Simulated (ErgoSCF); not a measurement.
**AlH5O (Al(H2O)H3): levels of theory compared**

We compute a comparison of 6 runs (HF/STO-3G, HF/def2-SVP, HF/def2-SVPD, PBE0/STO-3G, B3LYP/6-31G*, PBE0/def2-SVP) of AlH5O (Al(H2O)H3). 

Program for the calculation: ErgoSCF 3.8.

### Step 1. The structure to begin with

AlH5O: 7 atoms, total charge 0, spin state singlet. As SMILES, `[H][Al]([H])([H])<-[OH2]`. The shape comes from GFN2-xTB, which is rough for such elements, and wasn't checked as a minimum.

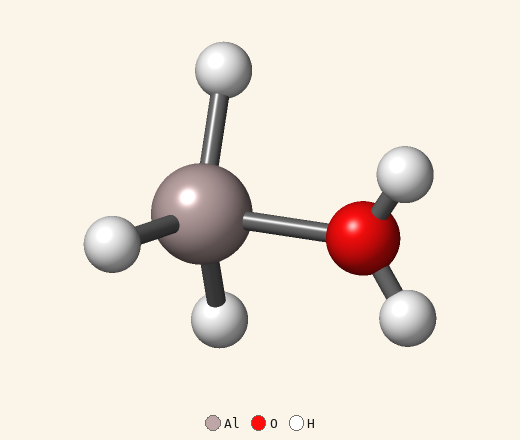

Viewed from a chosen angle; aluminium light grey, oxygen red, hydrogen white.

### Step 2. The energy at HF/STO-3G (run 1)

File ergo.in:

```
set_nthreads(1)
molecule_inline Angstrom
Al 0.038170 -0.063310 -0.878000
O  -0.024940 0.038110 1.009060
H  -0.734700 -0.319470 1.555830
H  0.587960 0.568180 1.531290
H  1.607200 -0.040110 -0.978390
H  -0.735740 1.245780 -1.269530
H  -0.737950 -1.429180 -0.970260
EOF
scf.max_number_of_iterations = 120
scf.use_diagonalization = 1
basis = "STO-3G"
tmpdir = "."
scf.output_mulliken_pop = 1
spin_polarization = 0
run "HF"
```

The basis set STO-3G is read from a file made from the Basis Set Exchange's data (not shown).

Command:

```sh
$ ergo < ergo.in
```

Output:

```text
[...]
INSC SCF_general constructor, number of basis functions: 19
[...]
INSC Energy   1 =       -263.64718329867
[...]
INDE E_LUMO =          0.43358863830
[...]
INSC Energy  10 =       -315.73815664461  ( diff     -0.000000000001933 )
[...]
RESC CONVERGED after  10 iterations.
RESC FINAL ENERGY:       -315.73815664461
[...]
INSC SCF: dipole_moment_x [atomic units] =      -0.11683710
INSC SCF: dipole_moment_y [atomic units] =       0.20043600
INSC SCF: dipole_moment_z [atomic units] =       1.94145186
[...]
```

It took 1.4 s on 1 thread of Arm Neoverse N1, shared host; peak memory 0.26 GiB.

### Step 3. The energy at HF/def2-SVP (run 2)

File mol.xyz:

```xyz
7
AlH5O
Al     0.038170    -0.063310    -0.878000
O     -0.024940     0.038110     1.009060
H     -0.734700    -0.319470     1.555830
H      0.587960     0.568180     1.531290
H      1.607200    -0.040110    -0.978390
H     -0.735740     1.245780    -1.269530
H     -0.737950    -1.429180    -0.970260
```

File job.ego:

```
set_nthreads("env")
molecule "mol.xyz"
basis = "def2-SVP"
scf.max_number_of_iterations = 120
tmpdir = "."
scf.use_diagonalization = 1
charge = 0
scf.output_mulliken_pop = 1
run "HF"
```

The basis set def2-SVP is read from a file made from the Basis Set Exchange's data (not shown).

Command:

```sh
$ ergo job.ego
```

Output:

```text
[...]
INSC SCF_general constructor, number of basis functions: 57
[...]
INSC Energy   1 =       -119.12921487686
[...]
INDE E_LUMO =          0.10209425552
[...]
INSC Energy  13 =       -319.54769363851  ( diff     -0.000000000001933 )
[...]
RESC CONVERGED after  13 iterations.
RESC FINAL ENERGY:       -319.54769363851
[...]
INSC SCF: dipole_moment_x [atomic units] =      -0.11510788
INSC SCF: dipole_moment_y [atomic units] =       0.19443734
INSC SCF: dipole_moment_z [atomic units] =       2.14473174
[...]
```

Wall time 10 s (1 thread of Arm Neoverse N1, shared host); peak memory 0.26 GiB.

Runs 3 to 5 aren't shown in full; the table further down has their settings and results.

### Step 4. The energy at PBE0/def2-SVP (run 6)

File geom.xyz:

```xyz
7

Al     0.038170    -0.063310    -0.878000
O     -0.024940     0.038110     1.009060
H     -0.734700    -0.319470     1.555830
H      0.587960     0.568180     1.531290
H      1.607200    -0.040110    -0.978390
H     -0.735740     1.245780    -1.269530
H     -0.737950    -1.429180    -0.970260
```

File ergo.in:

```
# PBE0 on AlH5O
set_nthreads(1)
scf.output_mulliken_pop = 1
tmpdir = "."
scf.use_diagonalization = 1
scf.max_number_of_iterations = 120
XC.radint = 1e-11
basis = "def2-SVP"
XC.sparse_mode = 0
XC.angint = 41
spin_polarization = 0
molecule "geom.xyz"
run "PBE0"
```

The basis set def2-SVP is read from a file made from the Basis Set Exchange's data (not shown).

Command:

```sh
$ ergo ergo.in
```

Output:

```text
[...]
INDF Weighted mixed functional:
[...]
INSC Energy   1 =       -124.57845816344
[...]
INDE E_LUMO =         -0.01012662670
[...]
INSC Energy  15 =       -320.30619093851  ( diff     -0.000000000007958 )
[...]
RESC CONVERGED after  15 iterations.
RESC FINAL ENERGY:       -320.30619093851
[...]
INSC SCF: dipole_moment_x [atomic units] =      -0.10892066
INSC SCF: dipole_moment_y [atomic units] =       0.18281740
INSC SCF: dipole_moment_z [atomic units] =       2.10972836
[...]
```

It took 17 s on 1 thread of Arm Neoverse N1, shared host; peak memory 0.26 GiB.

### Step 5. All runs side by side

| run | level | integration grid | radint | energy (Eh) | dipole moment (D) | wall time |
| --- | --- | --- | --- | --- | --- | --- |
| 1 | HF/STO-3G | – | – | -315.738157 | 4.97 | 1.4 s |
| 2 | HF/def2-SVP | – | – | -319.547694 | 5.48 | 10 s |
| 3 | HF/def2-SVPD | – | – | -319.555081 | 5.32 | 38 s |
| 4 | PBE0/STO-3G | Turbo | 1e-11 | -316.452766 | 5.07 | 3.3 s |
| 5 | B3LYP/6-31G* (spherical functions) | Turbo | 1e-11 | -320.642277 | 5.39 | 12 s |
| 6 | PBE0/def2-SVP | Turbo | 1e-11 | -320.306191 | 5.39 | 17 s |

### Step 6. Summary of results

| quantity | value |
| --- | --- |
| run 6: total energy | -320.30619 Eh |
| run 6: dipole moment | 5.39 D |

**Reading.** The dipole moment (its size) runs from 4.97 D (HF/STO-3G) to 5.48 D (HF/def2-SVP). Totals of different functionals can't be ranked against each other. In runs 1, 4 the basis is minimal, so the values are rough. All runs together took 82 s, the longest 38 s.
